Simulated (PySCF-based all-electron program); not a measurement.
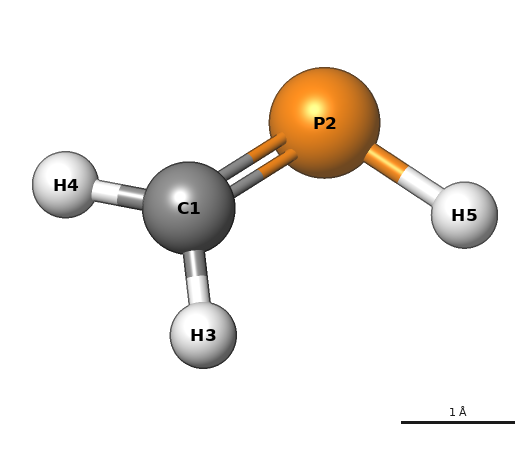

Source: calculation with PySCF-based all-electron program.

The view is orthographic, and the bar gives the scale. Geometry: a fixed input geometry, not necessarily a minimum.

Reconstruct the coordinates (Å) as seen: x to the right, y up, z towards the viewer, origin at the mean of the atomic positions.

```xyz
5
CH3P
C   -0.54   0.04   0.40
P    0.67   0.81  -0.66
H   -0.41  -1.09   0.62
H   -1.64   0.25   0.06
H    1.92  -0.02  -0.42
```
